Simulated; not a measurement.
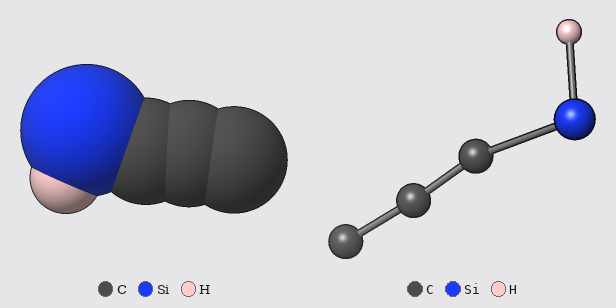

Both panels show the same species.

Charge +1, singlet. The geometry was computed by an optimisation with PBE-D4/def2-SVP. No frequency run is at hand to confirm it as a minimum.

Description:

It has 5 atoms: 3 carbon, 1 hydrogen and 1 silicon (C3HSi(+)). All atoms lie on one plane. Coordination, clear cases only: 1 C linear; 1 Si bent.

The run behind this (5 atoms in its input) took 43 s (wall time) on 2 threads of AMD EPYC 7B13. The host was shared, so the time is rough. The program was a development build.
